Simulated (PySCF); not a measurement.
Run report: C₆H₈O, NMR shielding calculation

- system: C₆H₈O (2-ethylfuran)
- method: GIAO X3LYP/STO-3G NMR shielding, non-relativistic, gas phase (PySCF 2.14.0)

The geometry comes from this level: GFN2-xTB. It belongs to a series of runs on one base structure; here: X3LYP/STO-3G; conv 1e-08. Figures and captions count atoms from 1; the log counts them from 0 in places.

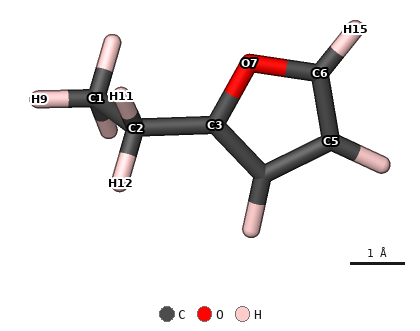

**Figure 1.** The structure as given in the input (stick view, seen at a tilt; atoms are numbered from 1 in the order of the input). Bond lengths as drawn: C–C 1.36 to 1.53 Å, C–H 1.07 to 1.09 Å and C–O 1.34 to 1.35 Å.

### Input file
```
{"job": {"kind": "nmr", "xc": "X3LYP", "basis": "STO-3G", "pop": false, "scf": {"conv": 1e-08}}, "charge": 0, "multiplicity": 1}
C     -2.148768    -0.277174    -0.392227
C     -1.228040     0.399382     0.626757
C      0.208268     0.221417     0.269248
C      1.133086    -0.699924     0.663308
C      2.328193    -0.388574    -0.031696
C      2.039839     0.695508    -0.797748
O      0.760433     1.071248    -0.623500
H     -1.976876     0.131381    -1.384988
H     -3.190087    -0.113476    -0.125283
H     -1.960055    -1.347718    -0.421541
H     -1.453444     1.467073     0.660765
H     -1.399796    -0.026039     1.616421
H      0.984656    -1.497104     1.362489
H      3.265921    -0.900890     0.035803
H      2.632255     1.272879    -1.479720
```

The first line tells a small driver script what to run in PySCF; the rest is the geometry in Å.

Launched with:
```bash
OMP_NUM_THREADS=1 python <driver script> task.json out
```

### Log
```
final grid: 121432 points
cycle   1  E = -304.6050611420  dE =  1.336e+00  |g| = 3.392e-01  |ddm| = 5.194e+00
cycle   2  E = -304.5932922320  dE =  1.177e-02  |g| = 4.259e-01  |ddm| = 9.195e-01
cycle   3  E = -304.6425531690  dE = -4.926e-02  |g| = 4.391e-02  |ddm| = 4.923e-01
cycle   4  E = -304.6428568777  dE = -3.037e-04  |g| = 3.078e-02  |ddm| = 9.164e-02
cycle   5  E = -304.6431417011  dE = -2.848e-04  |g| = 6.942e-03  |ddm| = 4.629e-02
cycle   6  E = -304.6431571910  dE = -1.549e-05  |g| = 8.673e-04  |ddm| = 9.702e-03
cycle   7  E = -304.6431574165  dE = -2.255e-07  |g| = 2.830e-04  |ddm| = 1.545e-03
cycle   8  E = -304.6431574364  dE = -1.993e-08  |g| = 1.444e-04  |ddm| = 5.496e-04
cycle   9  E = -304.6431574432  dE = -6.846e-09  |g| = 1.159e-05  |ddm| = 2.023e-04
converged SCF energy = -304.6431574432

GIAO shielding tensors (ppm)
atom      isotropic    diamagn.    paramagn.     s11        s22        s33       span
  0 C      213.588     243.849     -30.261    205.946    207.204    227.615     21.669
  1 C      207.307     244.428     -37.121    194.362    211.165    216.394     22.032
  2 C      110.214     258.149    -147.935     65.526    106.189    158.928     93.402
  3 C      134.909     258.367    -123.457     70.639    130.554    203.535    132.896
  4 C      133.879     259.781    -125.901     70.751    124.003    206.884    136.133
  5 C      116.075     259.409    -143.334     61.085    120.565    166.575    105.489
  6 O      157.661     379.317    -221.656     -1.831    137.886    336.927    338.758
  7 H       32.109      31.181       0.928     26.315     30.734     39.277     12.962
  8 H       31.954      29.168       2.786     27.090     28.194     40.578     13.488
  9 H       32.193      31.313       0.880     26.901     30.451     39.226     12.324
 10 H       30.923      31.087      -0.164     25.793     28.573     38.403     12.610
 11 H       30.923      31.537      -0.614     25.662     29.000     38.109     12.447
 12 H       27.438      33.342      -5.904     24.420     27.144     30.749      6.328
 13 H       27.289      30.848      -3.559     24.897     26.981     29.990      5.093
 14 H       26.423      30.665      -4.241     24.178     26.446     28.646      4.468
```

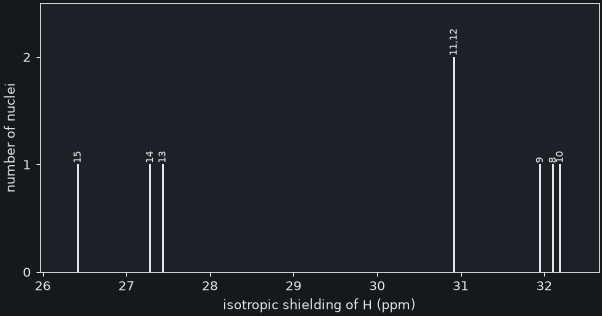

**Figure 2.** Isotropic shieldings of the hydrogen nuclei in this fixed geometry, labelled by atom number; shielding grows to the right, so chemical shift grows to the left. The least shielded is H15 (26.4 ppm), the most shielded H10 (32.2 ppm).

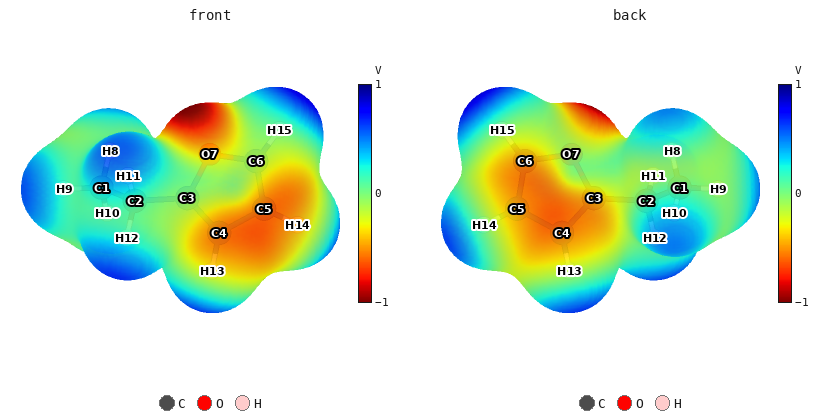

**Figure 3.** The electrostatic potential painted on the density surface at 0.002 e/bohr³, seen face on and from behind; the colour scale runs from red (negative) to blue (positive).

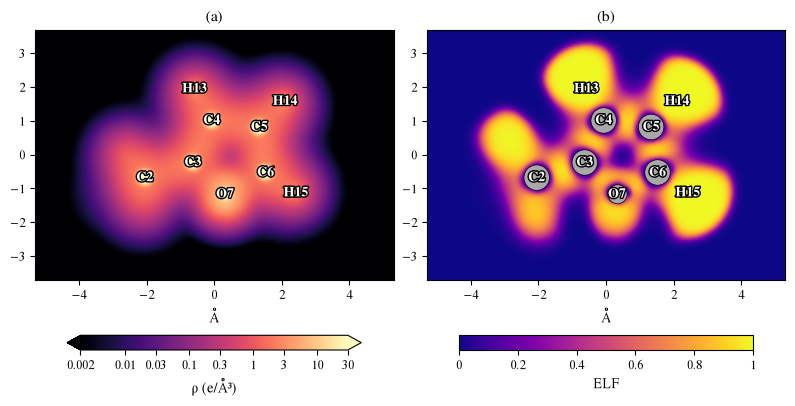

**Figure 4.** (a) total electron density; (b) ELF on the plane of atoms C5, C4 and H13. Grey discs, where drawn, cover atomic cores. Atoms in the plane: C, O and H.

### Key numbers

- outcome: converged
- total energy: −304.643157 hartree
- HOMO: −4.26 eV
- LUMO: 3.40 eV
- dipole moment: 0.43 D
- isotropic shielding, C: 110.2 to 213.6 ppm
- isotropic shielding, O: 157.7 ppm
- isotropic shielding, H: 26.4 to 32.2 ppm
- hardware: 1 CPU thread, shared host
- wall time: 7.1 s
- peak memory: 0.37 GiB

### Notes

Settings chosen away from the usual ones: X3LYP/STO-3G; conv 1e-08.

Hardware used: one thread of Arm Neoverse V2. The machine was shared with other jobs.
